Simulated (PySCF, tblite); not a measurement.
**C8H10BN: geometry, infrared bands and NMR shifts**

Aim: predict the infrared bands and NMR shifts of C8H10BN (`BN[C@]12[C@H]3[C@@H]4C5[C@H]3[C@H]1[C@@H]5[C@@H]42`).

The runs use tblite 0.8.0 and PySCF 2.14.0, with density-fitted response routines of our own; the level of theory stands in each step. All values are computed, except where a source is named. Atoms are numbered from 0 throughout.

## 1. Starting geometry

20 atoms, charge 0, multiplicity 1; geometry from: force field or distance geometry start.

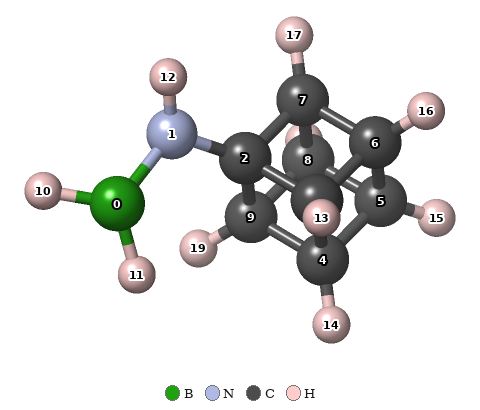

As it starts; boron green, nitrogen light blue, carbon dark grey, hydrogen pink, atoms numbered.

## 2. Geometry optimisation with GFN2-xTB

Job settings and geometry (Å):

```
{"job": {"kind": "relax", "xc": "GFN2-xTB", "basis": "xTB"}, "charge": 0, "multiplicity": 1}
B      2.726500    -0.573700     0.755800
N      1.806200     0.609100     0.433400
C      0.520000     0.314900     0.084300
C      0.079300    -0.466200    -1.067700
C     -0.876700    -1.196700    -0.220200
C     -1.900300    -0.174300    -0.510700
C     -0.944500     0.538900    -1.362300
C     -0.501700     1.326100    -0.196900
C     -1.454600     0.586600     0.655000
C     -0.447300    -0.403500     0.942100
H      3.569800    -0.356500     1.562300
H      2.171800    -1.634200     0.898100
H      2.299000     1.405600     0.001900
H      0.712700    -0.916700    -1.799600
H     -1.028600    -2.227700    -0.240500
H     -2.905700    -0.370000    -0.750400
H     -1.157700     0.944400    -2.301000
H     -0.368000     2.355300    -0.162800
H     -2.093200     1.060800     1.379300
H     -0.212100    -0.811700     1.897000
```

On the command line:

```bash
OMP_NUM_THREADS=1 python probes_run.py task.json out
```

This one command runs all jobs of the session in turn.

Standard output:

```text
step      E/eV     max force
  0    -713.78099    5.596
  1    -715.01365    2.765
  2    -715.61499    2.682
  3    -715.81225    1.037
  4    -715.87532    0.896
  5    -715.91549    0.578
  6    -715.95397    0.532
  7    -715.97720    0.450
  8    -716.00036    0.453
  9    -716.02039    0.384
 10    -716.04326    0.384
 11    -716.06341    0.457
 12    -716.08207    0.414
 13    -716.09431    0.253
 14    -716.10047    0.221
 15    -716.10417    0.144
 16    -716.10690    0.150
 17    -716.10966    0.115
 18    -716.11224    0.154
 19    -716.11428    0.144
 20    -716.11582    0.135
 21    -716.11742    0.138
 22    -716.11970    0.108
 23    -716.12287    0.154
 24    -716.12647    0.178
 25    -716.12962    0.132
 26    -716.13211    0.129
 27    -716.13431    0.103
 28    -716.13642    0.099
 29    -716.13816    0.087
 30    -716.13932    0.084
 31    -716.14012    0.065
 32    -716.14074    0.060
 33    -716.14113    0.053
 34    -716.14132    0.031
 35    -716.14141    0.025
 36    -716.14148    0.022
 37    -716.14155    0.024
 38    -716.14161    0.016
 39    -716.14164    0.011
 40    -716.14166    0.013
 41    -716.14169    0.015
 42    -716.14172    0.014
 43    -716.14175    0.011
 44    -716.14177    0.012
 45    -716.14180    0.015
 46    -716.14183    0.017
 47    -716.14187    0.013
 48    -716.14190    0.016
 49    -716.14194    0.018
 50    -716.14200    0.025
 51    -716.14209    0.027
 52    -716.14217    0.020
 53    -716.14222    0.011
 54    -716.14224    0.010
```

Step by step: (not every step is listed)

```csv
step,energy from step 0 (eV),largest force (eV/Å)
0,0.0000,5.5958
1,-1.2327,2.7648
2,-1.8340,2.6822
3,-2.0313,1.0366
4,-2.0943,0.8963
5,-2.1345,0.5784
6,-2.1730,0.5321
7,-2.1962,0.4504
8,-2.2194,0.4535
12,-2.3011,0.4137
16,-2.3259,0.1501
20,-2.3348,0.1352
24,-2.3455,0.1779
28,-2.3554,0.0988
32,-2.3598,0.0602
36,-2.3605,0.0220
40,-2.3607,0.0128
44,-2.3608,0.0117
48,-2.3609,0.0155
49,-2.3610,0.0184
50,-2.3610,0.0253
51,-2.3611,0.0268
52,-2.3612,0.0197
53,-2.3612,0.0110
54,-2.3613,0.0100
```

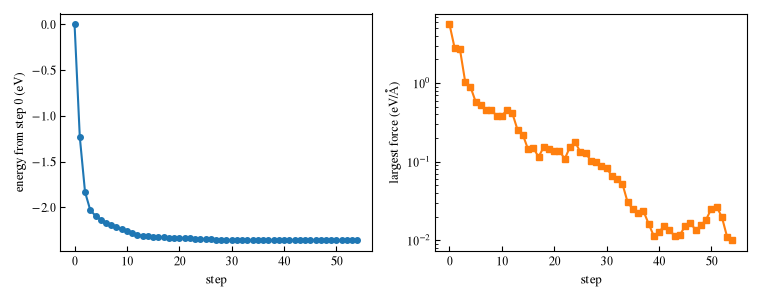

Energy and largest force along the relaxation.

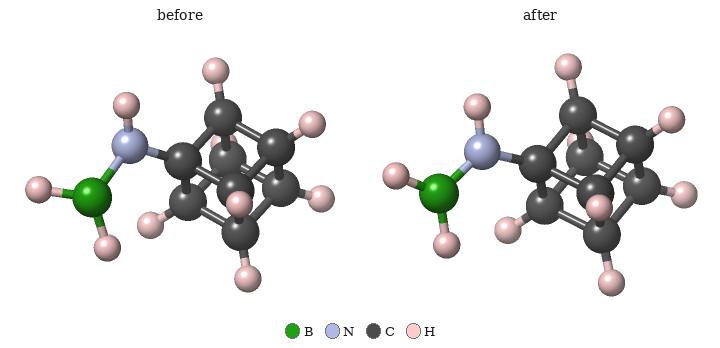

Before and after, at one scale.

Distances of close pairs at the start and the end, largest changes first:

```csv
bond,before (Å),after (Å),change (Å)
B0–N1,1.533,1.383,-0.150
C8–C9,1.441,1.543,+0.102
C2–C3,1.460,1.559,+0.099
C2–C7,1.465,1.547,+0.083
C5–C8,1.462,1.543,+0.082
C3–C6,1.465,1.543,+0.078
C5–C6,1.465,1.544,+0.078
C2–C9,1.479,1.552,+0.073
```

The next job starts from the end point, and lists it.

## 3. Infrared spectrum with GFN2-xTB

Job settings and geometry (Å):

```
{"job": {"kind": "ir", "xc": "GFN2-xTB", "basis": "xTB"}, "charge": 0, "multiplicity": 1}
B      2.793093    -0.476307     0.973079
N      1.913992     0.454441     0.450357
C      0.558413     0.238416     0.099455
C      0.051193    -0.544996    -1.148915
C     -0.989771    -1.265034    -0.267503
C     -2.010112    -0.143320    -0.556597
C     -0.965289     0.580771    -1.432139
C     -0.468571     1.357886    -0.194726
C     -1.509610     0.630397     0.681403
C     -0.494120    -0.494286     0.973557
H      3.892006    -0.139125     1.196305
H      2.414737    -1.565099     1.175596
H      2.218422     1.397104     0.249242
H      0.688666    -1.020794    -1.884001
H     -1.200605    -2.326909    -0.295588
H     -3.050004    -0.294217    -0.819892
H     -1.156420     1.017683    -2.405244
H     -0.255976     2.420932    -0.163209
H     -2.141983     1.108558     1.419893
H     -0.293208    -0.925422     1.945892
```

Standard output:

```text
mode    cm-1     km/mol
  1     -33.8      6.78
  2     165.6      2.11
  3     231.1      3.06
  4     376.6      0.41
  5     434.3     10.71
  6     554.9      0.48
  7     650.4      4.56
  8     652.0      0.14
  9     715.6     67.06
 10     726.9      0.49
 11     727.7      0.84
 12     830.1      0.59
 13     857.9    106.53
 14     899.8      2.60
 15     916.3      2.75
 16     918.9      0.01
 17     923.6      5.09
 18     928.8      0.02
 19     932.5      0.17
 20     939.8      0.70
 21     960.6      0.16
 22     961.3      0.15
 23     978.9      7.58
 24    1038.4      7.08
 25    1060.0      4.53
 26    1073.8      4.08
 27    1110.6      0.61
 28    1113.6      1.56
 29    1127.4     11.92
 30    1128.6      4.86
 31    1137.5      0.02
 32    1139.9      0.89
 33    1148.9      0.01
 34    1161.6      0.25
 35    1162.2      0.02
 36    1167.6      7.15
 37    1205.7      1.06
 38    1206.5      3.27
 39    1223.2      0.00
 40    1224.0      0.16
 41    1224.8      0.08
 42    1277.2     31.84
 43    1329.9     13.79
 44    1447.4    240.59
 45    2618.6    165.26
 46    2652.2    182.81
 47    3008.5     37.48
 48    3019.1     37.28
 49    3021.9     42.98
 50    3027.6     71.86
 51    3030.0    151.56
 52    3035.2    120.01
 53    3043.2     41.92
 54    3412.1      5.05
```

The strongest bands and the atoms that carry them (share of the mass-weighted mode):

```csv
cm⁻¹,km/mol,atoms
716,67.1,"H12 60 %, H10 18 %, H11 12 %"
858,106.5,"H11 42 %, H10 31 %, B0 25 %"
1447,240.6,"N1 48 %, B0 26 %, C2 13 %"
2619,165.3,"H10 61 %, H11 35 %"
2652,182.8,"H11 57 %, H10 32 %, B0 11 %"
3028,71.9,"H14 39 %, H13 27 %, H16 15 %"
3030,151.6,"H15 35 %, H13 23 %, H18 19 %, H14 11 %"
3035,120.0,"H19 37 %, H13 20 %, H15 16 %, H14 11 %"
```

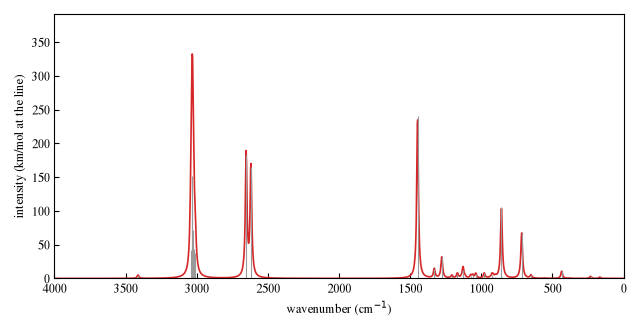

The infrared spectrum from these modes, unscaled. Lines are broadened to a width of 14 cm⁻¹ (Lorentzian).

## 4. Nuclear shieldings: PBE0/pcSseg-1

Settings changed since step 3:

```diff
@@ -1,2 +1,2 @@
-{"job": {"kind": "ir", "xc": "GFN2-xTB", "basis": "xTB"}, "charge": 0, "multiplicity": 1}
+{"job": {"kind": "nmr", "xc": "PBE0", "basis": "pcSseg-1"}, "charge": 0, "multiplicity": 1}
 B      2.793093    -0.476307     0.973079
```

Level: GIAO PBE0/pcSseg-1 NMR shielding, non-relativistic, gas phase.

Standard output:

```text
coarse grid: 17040 points
cycle   1  E = -389.6890386141  dE =  2.182e+00  |g| = 4.029e-01  |ddm| = 4.516e+00
cycle   2  E = -389.6856241453  dE =  3.414e-03  |g| = 4.560e-01  |ddm| = 9.878e-01
cycle   3  E = -389.7342122421  dE = -4.859e-02  |g| = 6.847e-02  |ddm| = 5.282e-01
cycle   4  E = -389.7351367928  dE = -9.246e-04  |g| = 2.246e-02  |ddm| = 8.783e-02
cycle   5  E = -389.7352516284  dE = -1.148e-04  |g| = 7.655e-03  |ddm| = 2.701e-02
cycle   6  E = -389.7352644194  dE = -1.279e-05  |g| = 1.923e-03  |ddm| = 9.400e-03
cycle   7  E = -389.7352653209  dE = -9.015e-07  |g| = 3.143e-04  |ddm| = 2.296e-03
final grid: 165584 points
cycle   8  E = -389.7980338240  dE = -9.064e-05  |g| = 9.788e-03  |ddm| = 8.581e-02
cycle   9  E = -389.7980124859  dE =  2.134e-05  |g| = 1.397e-02  |ddm| = 2.755e-02
cycle  10  E = -389.7980579600  dE = -4.547e-05  |g| = 9.147e-04  |ddm| = 1.506e-02
cycle  11  E = -389.7980581568  dE = -1.968e-07  |g| = 3.408e-04  |ddm| = 1.066e-03
cycle  12  E = -389.7980581816  dE = -2.486e-08  |g| = 1.031e-04  |ddm| = 3.866e-04
cycle  13  E = -389.7980581839  dE = -2.284e-09  |g| = 3.149e-05  |ddm| = 1.295e-04
cycle  14  E = -389.7980581841  dE = -2.150e-10  |g| = 7.636e-06  |ddm| = 3.059e-05
converged SCF energy = -389.7980581841

GIAO shielding tensors (ppm)
atom      isotropic    diamagn.    paramagn.     s11        s22        s33       span
  0 B       64.542     195.028    -130.486     27.063     38.609    127.955    100.891
  1 N       99.563     315.831    -216.268    -25.227    138.170    185.747    210.974
  2 C      118.014     233.566    -115.552    107.580    117.571    128.891     21.311
  3 C      130.573     235.055    -104.482    107.295    127.598    156.828     49.534
  4 C      148.245     239.503     -91.259    124.760    155.602    164.374     39.614
  5 C      140.587     247.413    -106.826    113.887    153.631    154.244     40.357
  6 C      147.636     242.225     -94.589    123.465    156.697    162.745     39.280
  7 C      136.326     236.336    -100.009    111.560    138.111    159.308     47.748
  8 C      147.086     241.097     -94.011    122.242    157.278    161.736     39.494
  9 C      133.503     234.292    -100.790    108.278    135.397    156.832     48.554
 10 H       26.914      28.405      -1.490     24.942     27.156     28.645      3.703
 11 H       26.829      30.210      -3.381     23.565     27.098     29.822      6.256
 12 H       25.998      29.510      -3.512     21.497     27.084     29.413      7.916
 13 H       27.911      30.241      -2.330     26.957     27.269     29.508      2.551
 14 H       28.010      30.895      -2.885     26.342     26.893     30.794      4.452
 15 H       27.853      33.156      -5.304     26.688     26.865     30.004      3.316
 16 H       28.009      31.675      -3.666     26.489     26.801     30.737      4.248
 17 H       28.023      30.689      -2.666     26.753     27.432     29.884      3.131
 18 H       27.953      31.387      -3.435     26.542     26.672     30.644      4.102
 19 H       27.777      30.095      -2.318     26.655     27.355     29.322      2.666
```

Wall time 2.4 min (1 thread of Intel Xeon at 2.50GHz, shared host); peak memory 1.1 GiB.

The references, computed at this level on geometries of the same kind, shield at (ppm): ¹H TMS 31.72, ¹³C TMS 186.9, ¹⁵N NH3 267.7, ¹¹B BF3·OEt2 100.1. Their shielding less the atom's gives the shift. The references are single molecules in the gas phase, so shifts against H2O, NH3, PH3, H3PO4 or CFCl3 are not on the usual liquid scales and can be off by tens of ppm. Atoms listed in one row are averaged.

```csv
atoms,environment,σ (ppm),δ (ppm),δ scaled to CDCl3
C2,fully substituted sp3 carbon bonded to N,118.0,68.9,65.3
"C3, C7, C9",sp3 CH in a ring,133.5,53.5,50.3
C5,sp3 CH in a ring,140.6,46.3,43.3
"C4, C6, C8",sp3 CH in a ring,147.7,39.3,36.4
H12,"hydrogen on a nitrogen bonded to C, B",26.00,5.72,–
"H10, H11",hydrogen on a boron bonded to N,26.87,4.85,–
H15,hydrogen on an sp3 CH in a ring,27.85,3.86,3.75
"H13, H17, H19",hydrogen on an sp3 CH in a ring,27.90,3.81,3.70
"H14, H16, H18",hydrogen on an sp3 CH in a ring,27.99,3.73,3.62
B0,"boron bonded to N, 2 H",64.5,35.5,–
N1,"nitrogen bonded to C, B, H",99.6,168.2,–
```

The scaled column applies a straight-line fit of computed shieldings to shifts measured in CDCl3 (root-mean-square error 0.16 ppm for H, 1.9 ppm for C).

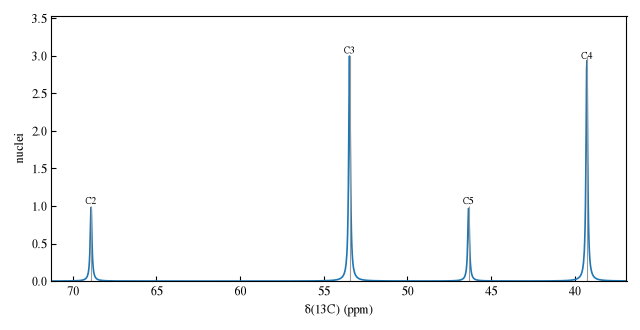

¹³C lines at the computed shifts, without couplings. Lines are broadened to a width of 0.12 ppm (Lorentzian).

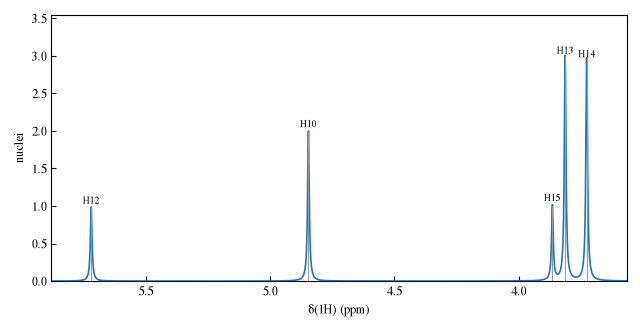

¹H lines at the computed shifts, without couplings. Lines are broadened to a width of 0.01 ppm (Lorentzian).

The run also stored atomic charges by several schemes (e):

```csv
atoms,Mulliken,IAO,Hirshfeld,ESP fit
B0,0.13,-0.04,0.09,0.18
N1,-0.48,-0.34,-0.16,-0.52
C2,0.07,0.12,0.07,0.36
"C3, C7, C9",-0.03,-0.15,-0.04,-0.15
"C4, C6, C8",-0.06,-0.13,-0.04,-0.07
C5,-0.07,-0.13,-0.03,0.02
```

Mulliken charges:

B0 0.13; N1 -0.48; C2 0.07; C3 -0.02; C4 -0.06; C5 -0.07; C6 -0.06; C7 -0.04; C8 -0.05; C9 -0.03; H10 -0.02; H11 -0.04; H12 0.19; H13 0.06; H14 0.07; H15 0.07; H16 0.07; H17 0.06; H18 0.07; H19 0.07

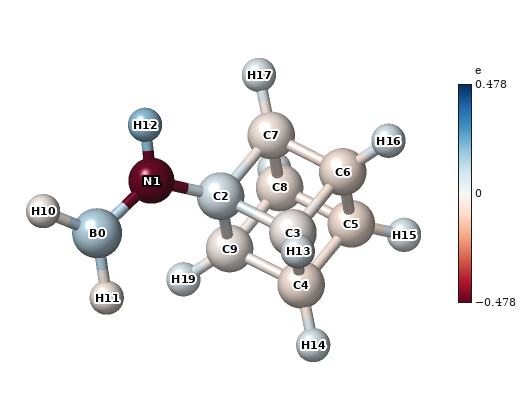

Mulliken charges, as colours on the atoms.

Mayer bond orders: B0–N1 1.38, N1–C2 0.92, C2–C3 0.95, C3–C4 0.94, C4–C5 0.95, C5–C6 0.96, C6–C7 0.94, C7–C8 0.94, C8–C9 0.94, C7–C2 0.95, C9–C2 0.96, C6–C3 0.94, C9–C4 0.94, C8–C5 0.96.

Ring of atoms C2, C3, C4, C9: NICS(0) 12.7, NICS(1) 11.9, NICS(1)zz 18.0 ppm (means of both faces; NICS(1) differs between them: 3.0 and 20.7).

The two faces differ (NICS(1)zz 7.2 and 28.8 ppm).

In rings of three or four atoms NICS is ruled by the nearby σ bonds, so it says little on aromaticity.

Ring of atoms C2, C3, C6, C7: NICS(0) 12.4, NICS(1) 11.7, NICS(1)zz 18.4 ppm (means of both faces; NICS(1) differs between them: 2.6 and 20.7).

The two faces differ (NICS(1)zz 28.9 and 7.9 ppm).

In rings of three or four atoms NICS is ruled by the nearby σ bonds, so it says little on aromaticity.

Ring of atoms C2, C7, C8, C9: NICS(0) 12.7, NICS(1) 11.6, NICS(1)zz 18.5 ppm (means of both faces; NICS(1) differs between them: 2.5 and 20.6).

The two faces differ (NICS(1)zz 28.8 and 8.1 ppm).

In rings of three or four atoms NICS is ruled by the nearby σ bonds, so it says little on aromaticity.

The fields below are evaluated on a grid from the run's orbitals.

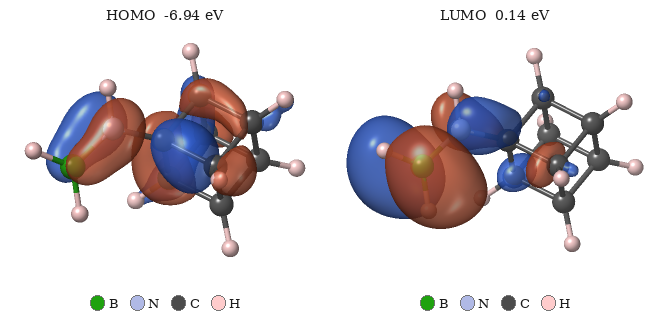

Frontier orbitals at PBE0/pcSseg-1; each surface holds 70 % of the orbital's density, blue and red mark the sign.

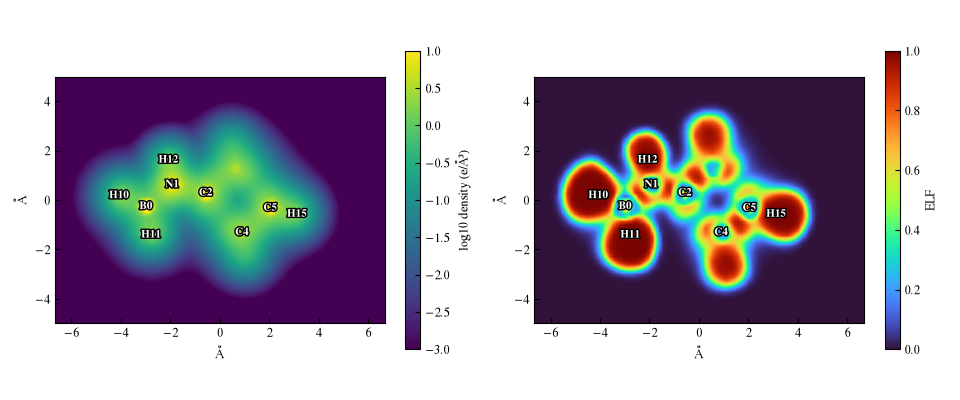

Density (left) and ELF (right) in a plane through or near 9 of the atoms.

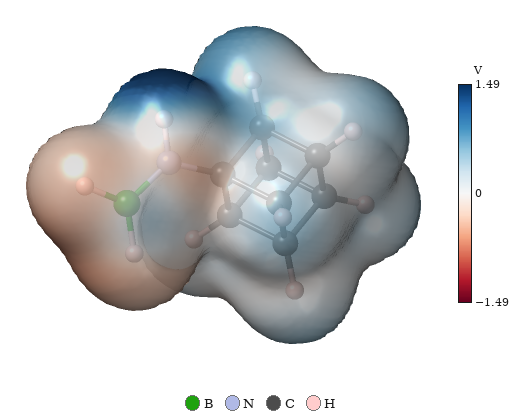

Electrostatic potential on the surface of density 0.002 e/bohr³; red is low, blue high. It runs from -0.59 to 1.49 V.

## 5. What came out

| quantity | value |
| --- | --- |
| strongest single infrared mode (GFN2-xTB) | 1447 cm⁻¹, 241 km/mol |
| zero-point energy (GFN2-xTB) | 101.3 kcal/mol |
| ¹³C shifts against TMS (PBE0/pcSseg-1, means over atoms taken as alike) | 68.9, 53.5, 46.3, 39.3 ppm |
| ¹H shifts against TMS (PBE0/pcSseg-1, means over atoms taken as alike) | 5.72, 4.85, 3.86, 3.81, 3.73 ppm |
| ¹¹B shifts against BF3·OEt2 (PBE0/pcSseg-1) | 35.5 ppm |
| ¹⁵N shifts against NH3 (PBE0/pcSseg-1) | 168.2 ppm |
| surface potential, least and greatest | -0.59 V and 1.49 V |

Relaxing lowered the energy by 2.361 eV in 54 steps; the close pair that moved most is B0–N1, from 1.533 to 1.383 Å. The lowest mode is imaginary (34i cm⁻¹), so the xTB geometry is not a minimum. The strongest single mode, at 1447 cm⁻¹, moves mainly N1 and B0. GFN2-xTB is a fitted tight-binding method: band positions and strengths are rough. Its intensities can rank the bands wrongly. C2 (fully substituted sp3 carbon bonded to N) lies farthest downfield among carbon, at 68.9 ppm; pulled downfield by the heteroatom. At PBE0/pcSseg-1: The largest span, 211 ppm, is at N1, where the paramagnetic term is -216 ppm.
